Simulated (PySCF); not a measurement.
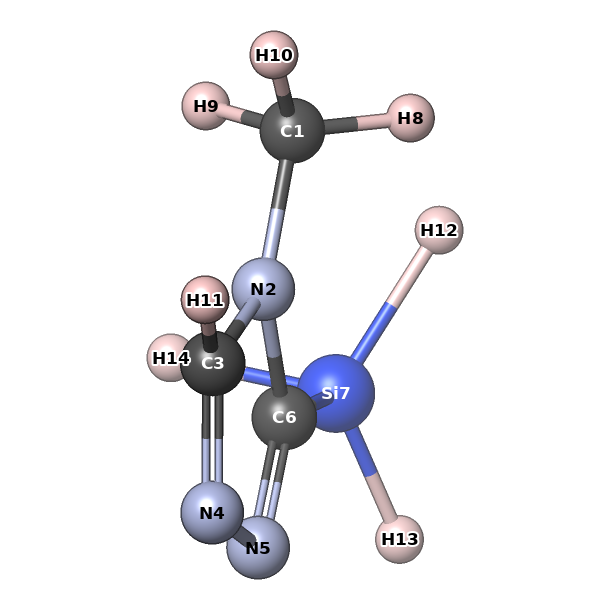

Si7 lies behind C6. The molecule seen a little off the C6–Si7 bond, C6 in front. Distant atoms are faded towards the background colour. Geometry: a distorted geometry made from a computed GFN2-xTB structure, not a minimum.

Question: What is the torsion angle N2–C6–Si7–H12? The sign is positive where the front bond must turn clockwise to cover the back bond.

Answer: 30°, synclinal (gauche).

Time and hardware: the PBE0/pcSseg-1 NMR shielding run behind this (14 atoms in its input) took 17 s of wall time on one thread (processor not recorded).
